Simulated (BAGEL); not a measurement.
# CH3BN− ([B(CN)H3]-) at HF/jul-cc-pV(D+d)Z (DC, density fitting with qzvpp-jkfit)

What is the energy difference between two shapes of CH3BN− ([B(CN)H3]-) at HF/jul-cc-pV(D+d)Z (DC, density fitting with qzvpp-jkfit)? 

The calculation is run with BAGEL 1.2.2.

4 further runs of the same task are left out: 2 that didn't finish, 2 set aside as unsound or not needed.

**1. The structure to begin with**

CH3BN−: 6 atoms, total charge -1, spin state singlet. As SMILES, `[H][B-]([H])([H])C#N`. Geometry: relaxed at GFN2-xTB.

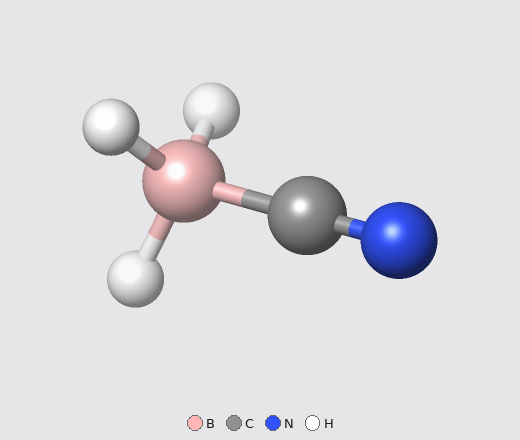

The structure, seen from a chosen angle (boron pink, carbon grey, nitrogen blue, hydrogen white).

**2. A single-point energy at HF/jul-cc-pV(D+d)Z (DC, density fitting with qzvpp-jkfit)**

input.json

```json
{ "bagel" : [

{
  "title" : "molecule",
  "basis" : "jul-cc-pv_d+d_z.json",
  "df_basis" : "qzvpp-jkfit",
  "finite_nucleus" : true,
  "geometry" : [
    { "atom" : "B", "xyz" : [ -0.01670518, -0.00168186, -0.97358690 ] },
    { "atom" : "C", "xyz" : [  0.02379165,  0.00568808,  1.96488053 ] },
    { "atom" : "N", "xyz" : [  0.07018443,  0.00408181,  4.15412825 ] },
    { "atom" : "H", "xyz" : [  2.16640093,  0.00759670, -1.74028658 ] },
    { "atom" : "H", "xyz" : [ -1.13120896,  1.89070878, -1.70691402 ] },
    { "atom" : "H", "xyz" : [ -1.11248177, -1.90641241, -1.69822128 ] }
  ]
},
{ "title" : "hf", "charge" : -1 },
{ "title" : "dhf", "charge" : -1, "gaunt" : false, "breit" : false, "pop" : true }

]}
```

The basis set jul-cc-pV(D+d)Z is read from a file made from the Basis Set Exchange's data (not shown).

Launch:

```sh
$ BAGEL_NUM_THREADS=1 BAGEL input.json > input.out
```

The log of the run:

```text
* using 1 threads per process

  ===============================================================
  ===============================================================

  *** Geometry ***

  { "atom" : "B", "xyz" : [     -0.016705,     -0.001682,     -0.973587 ] },
  { "atom" : "C", "xyz" : [      0.023792,      0.005688,      1.964881 ] },
  { "atom" : "N", "xyz" : [      0.070184,      0.004082,      4.154128 ] },
  { "atom" : "H", "xyz" : [      2.166401,      0.007597,     -1.740287 ] },
  { "atom" : "H", "xyz" : [     -1.131209,      1.890709,     -1.706914 ] },
  { "atom" : "H", "xyz" : [     -1.112482,     -1.906412,     -1.698221 ] },

  Number of auxiliary basis functions:      281

  Since a DF basis is specified, we compute 2- and 3-index integrals:
    o Being stored without compression. Storage requirement is 0.016 GB

[... 20 lines left out ...]
    * Permanent dipole moment:
[... 17 lines left out ...]
imaginary part of energy is nonzero!! Perhaps Fock is not Hermite for some reasons -1.74294113e-12
[... 4 lines left out ...]
imaginary part of energy is nonzero!! Perhaps Fock is not Hermite for some reasons 1.800104138e-12
[... 5 lines left out ...]
    * SCF iteration converged.
[... 1 line left out ...]
    * Permanent dipole moment: Dirac Hartree-Fock
           (   -0.002015,    -0.000900,    -0.319814) a.u.
    * Printing out population analysis to dhf.log

    * METHOD: DHF                                 14.33

  ===============================================================
```

dhf.log:

```text
spatial MO 1 b_0:s      0.00000389
spatial MO 1 b_0:p      0.00011764
spatial MO 1 b_0:d      0.00008173
spatial MO 1 c_0:s      0.00133762
spatial MO 1 c_0:p      0.00171849
spatial MO 1 c_0:d      0.00032402
spatial MO 1 n_0:s      0.99641636
spatial MO 1 n_0:p     -0.00000165
spatial MO 1 n_0:d      0.00000014
spatial MO 1 h_0:s      0.00000061
spatial MO 1 h_0:p     -0.00000000
spatial MO 1 h_1:s      0.00000057
spatial MO 1 h_1:p     -0.00000000
spatial MO 1 h_2:s      0.00000059
spatial MO 1 h_2:p     -0.00000000

spatial MO 1 Positive energy basis functions: 0.99941175
spatial MO 1 Negative energy basis functions: 0.00058825

[... 543 lines left out ...]
spatial MO 83 Positive energy basis functions: 0.99985601
spatial MO 83 Negative energy basis functions: 0.00014399

spatial MO 84 b_0:s      0.00402020
spatial MO 84 b_0:p     -0.00495391
spatial MO 84 b_0:d     -0.00769071
spatial MO 84 c_0:s     -0.09701983
spatial MO 84 c_0:p     -0.20645066
spatial MO 84 c_0:d     -0.02800255
spatial MO 84 n_0:s      0.64966475
spatial MO 84 n_0:p     -0.00359869
spatial MO 84 n_0:d      0.68976172
spatial MO 84 h_0:s      0.00041491
spatial MO 84 h_0:p      0.00104548
spatial MO 84 h_1:s      0.00041140
spatial MO 84 h_1:p      0.00098431
spatial MO 84 h_2:s      0.00041487
spatial MO 84 h_2:p      0.00099870

spatial MO 84 Positive energy basis functions: 0.99986088
spatial MO 84 Negative energy basis functions: 0.00013912
```

It took 15 s on 1 thread of Intel Xeon 6975P-C (Granite Rapids), shared host; peak memory 0.35 GiB.

**3. The distorted shape at the same level**

input.json

```json
{ "bagel": [

{
  "title": "molecule",
  "basis": "jul-cc-pv_d+d_z.json",
  "df_basis": "qzvpp-jkfit",
  "angstrom": false,
  "finite_nucleus": true,
  "geometry": [
    { "atom": "B", "xyz": [    -0.11652996,     0.01460947,    -0.93122491 ] },
    { "atom": "C", "xyz": [     0.07227069,     0.01330934,     2.03421647 ] },
    { "atom": "N", "xyz": [     0.01181079,    -0.00146643,     4.08447483 ] },
    { "atom": "H", "xyz": [     2.16963236,    -0.01016106,    -1.82588551 ] },
    { "atom": "H", "xyz": [    -1.20879922,     1.87725015,    -1.63719068 ] },
    { "atom": "H", "xyz": [    -1.05169117,    -1.85969460,    -1.67265706 ] }
  ]
},

{ "title": "hf", "charge": -1 },

{ "title": "dhf", "charge": -1, "gaunt": false, "breit": false, "pop": true }

]}
```

The basis set jul-cc-pV(D+d)Z is read from a file made from the Basis Set Exchange's data (not shown).

Launch:

```sh
$ BAGEL_NUM_THREADS=1 BAGEL input.json > input.out
```

The log of the run:

```text
* using 1 threads per process

  ===============================================================
  ===============================================================

  *** Geometry ***

  { "atom" : "B", "xyz" : [     -0.116530,      0.014609,     -0.931225 ] },
  { "atom" : "C", "xyz" : [      0.072271,      0.013309,      2.034216 ] },
  { "atom" : "N", "xyz" : [      0.011811,     -0.001466,      4.084475 ] },
  { "atom" : "H", "xyz" : [      2.169632,     -0.010161,     -1.825886 ] },
  { "atom" : "H", "xyz" : [     -1.208799,      1.877250,     -1.637191 ] },
  { "atom" : "H", "xyz" : [     -1.051691,     -1.859695,     -1.672657 ] },

  Number of auxiliary basis functions:      281

  Since a DF basis is specified, we compute 2- and 3-index integrals:
    o Being stored without compression. Storage requirement is 0.016 GB

[... 20 lines left out ...]
    * Permanent dipole moment:
[... 18 lines left out ...]
imaginary part of energy is nonzero!! Perhaps Fock is not Hermite for some reasons 3.052490535e-12
[... 4 lines left out ...]
imaginary part of energy is nonzero!! Perhaps Fock is not Hermite for some reasons 4.827192979e-12
[... 4 lines left out ...]
    * SCF iteration converged.
[... 1 line left out ...]
    * Permanent dipole moment: Dirac Hartree-Fock
           (    0.084867,     0.016427,    -0.454382) a.u.
    * Printing out population analysis to dhf.log

    * METHOD: DHF                                 13.46

  ===============================================================
```

dhf.log:

```text
spatial MO 1 b_0:s     -0.00000513
spatial MO 1 b_0:p      0.00011627
spatial MO 1 b_0:d      0.00008119
spatial MO 1 c_0:s      0.00172588
spatial MO 1 c_0:p      0.00177750
spatial MO 1 c_0:d      0.00023031
spatial MO 1 n_0:s      0.99607304
spatial MO 1 n_0:p     -0.00000129
spatial MO 1 n_0:d      0.00000037
spatial MO 1 h_0:s      0.00000028
spatial MO 1 h_0:p      0.00000000
spatial MO 1 h_1:s      0.00000076
spatial MO 1 h_1:p     -0.00000000
spatial MO 1 h_2:s      0.00000083
spatial MO 1 h_2:p     -0.00000000

spatial MO 1 Positive energy basis functions: 0.99941190
spatial MO 1 Negative energy basis functions: 0.00058810

[... 543 lines left out ...]
spatial MO 83 Positive energy basis functions: 0.99984262
spatial MO 83 Negative energy basis functions: 0.00015738

spatial MO 84 b_0:s      0.00129156
spatial MO 84 b_0:p     -0.00472500
spatial MO 84 b_0:d     -0.00325218
spatial MO 84 c_0:s     -0.06669539
spatial MO 84 c_0:p     -0.11599087
spatial MO 84 c_0:d     -0.01525339
spatial MO 84 n_0:s      0.55223952
spatial MO 84 n_0:p      0.02019452
spatial MO 84 n_0:d      0.62935215
spatial MO 84 h_0:s      0.00004490
spatial MO 84 h_0:p      0.00068788
spatial MO 84 h_1:s      0.00017010
spatial MO 84 h_1:p      0.00080149
spatial MO 84 h_2:s      0.00022130
spatial MO 84 h_2:p      0.00091340

spatial MO 84 Positive energy basis functions: 0.99985552
spatial MO 84 Negative energy basis functions: 0.00014448
```

Run time: 14 s. Hardware: 1 thread of Intel Xeon 6975P-C (Granite Rapids), shared host; peak memory 0.35 GiB.

**4. Results**

Level: HF/jul-cc-pV(D+d)Z (DC, density fitting with qzvpp-jkfit).

| quantity | value |
| --- | --- |
| first shape: total energy | -118.84304 Eh |
| distorted shape: total energy | -118.82911 Eh |
| energy change with the atoms displaced | 0.379 eV |

What this shows: With the atoms displaced the energy rises by 0.38 eV (36.6 kJ/mol). The first shape isn't relaxed at this level, so the change isn't measured from a minimum.
